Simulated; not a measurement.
**H₂: density, localisation and related maps**

```yaml
atoms:
  - { symbol: H, position_ang: [0.0000, 0.0000, -0.3727] }
  - { symbol: H, position_ang: [0.0000, 0.0000, 0.3727] }
```

Computed with an electronic-structure code, DFT PBE0, Gaussian basis def2-tzvpp.

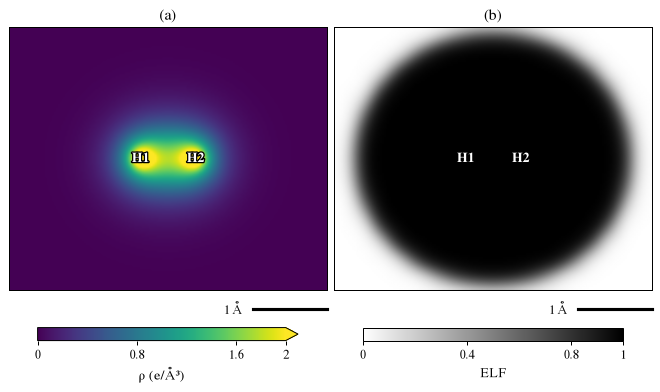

Figure 1. (a) electron density; (b) electron localisation function on a plane that holds the molecular axis. Grey discs cover the atomic cores in the ELF map.

What do the fields say about this system?

The section cuts through H sites.
H–H (0.75 Å): ρ at the midpoint is about 1.8 e/Å³; the ELF is about 1 at the midpoint.

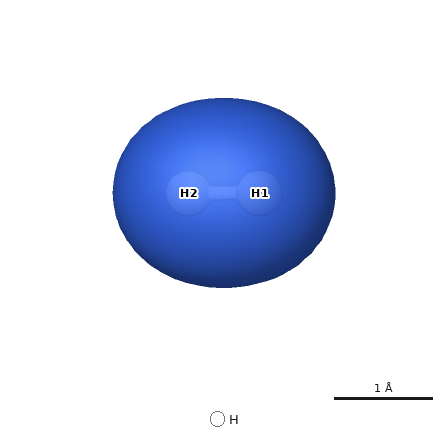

Figure 2. The HOMO at ±0.2 Å⁻³ᐟ² (blue and red are the two phases), seen from one side.

Where does this orbital lie, and at what energy?

It lies mainly on H1 (about 50 %) and H2 (about 50 %); it is of σ type; it is gerade (even under inversion). Its energy is −11.98 eV.

Cost: the PBE0 relaxation behind this (2 atoms in its input) needed 0.13 s of wall time on 2 threads of AMD EPYC 9R45 (Zen 5), with a peak memory of 0.081 GiB. The host was shared, and the program was a development build.
